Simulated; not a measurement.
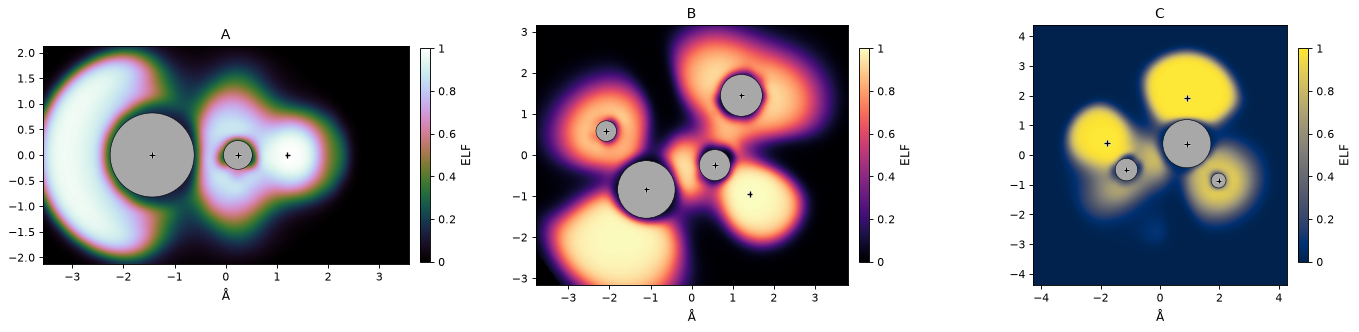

The ELF of 3 systems, each on a plane through atoms (crosses mark nuclei in the plane; grey discs cover the cores).

Level of theory: isolated molecule in a Gaussian basis; Kohn-Sham density functional theory, functional PBE0.

System 1: C2H5AlF (SMILES [CH2+][CH2][AlH][F]) (charge +1), the plane of atoms Al3, C2 and H7. Geometry: B3LYP-D3(BJ)/def2-SVP.

```xyz
9

C    -1.8625   -0.8539   -0.5532
C    -1.0673   -1.4551    0.3724
Al   -0.6304    0.5312    1.2466
F     0.1015    1.4300    0.0874
H    -1.4425   -0.3797   -1.4492
H    -2.9531   -0.8190   -0.4315
H    -1.4961   -2.0077    1.2190
H     0.0068   -1.6017    0.1623
H    -0.9502    0.6093    2.7580
```

System 2: CHClFSi (charge −1), the molecular plane. Geometry: B3LYP-D3(BJ)/def2-SVPD.

```xyz
5

C    -0.7886   -0.9379   -0.3348
Cl   -1.3213   -2.4242    0.5607
F    -2.6825    0.6760    0.8781
Si   -1.3978    0.7194   -0.2700
H     0.0449   -1.2053   -0.9953
```

System 3: GeHO (SMILES [OH+]=[Ge]) (charge +1), a plane that holds the molecular axis. Geometry: B3LYP-D4/def2-TZVP.

```xyz
3

Ge    0.0000    0.0000   -1.4392
O     0.0000    0.0000    0.2358
H     0.0000    0.0000    1.2034
```

Question: Which map belongs to which system?

Answer: Panel A is system 3, GeHO: the plane holds Ge, O and H. Ge–O (1.67 Å): the ELF peaks at about 0.80 in the valence shell of O, 0.5 Å from its nucleus, and is about 0.25 at the midpoint. Panel B is system 2, CHClFSi: the plane holds C, Cl, F, Si and H. Si–F (1.72 Å): the ELF peaks at about 0.85 in the valence shell of F, 0.6 Å from its nucleus, and is about 0.55 at the midpoint. Panel C is system 1, C2H5AlF: the plane holds C, Al, F and H. Al–F (1.64 Å): the ELF peaks at about 0.85 in the valence shell of F, 0.5 Å from its nucleus, and is about 0.35 at the midpoint.

Run times: 3 timed runs behind this (inputs of 3 to 9 atoms) needed 3.9 to 12 s of wall time each, on 1 to 2 threads of Intel Xeon at 2.5 GHz (Skylake/Cascade Lake). Launch command of the longest: `dft run input.yaml --threads 1 --pin off --max-ram 2610MiB --events-out events.jsonl --progress --plain --runs-dir runs`. The hosts were shared, so the times are rough. The program was a development build.
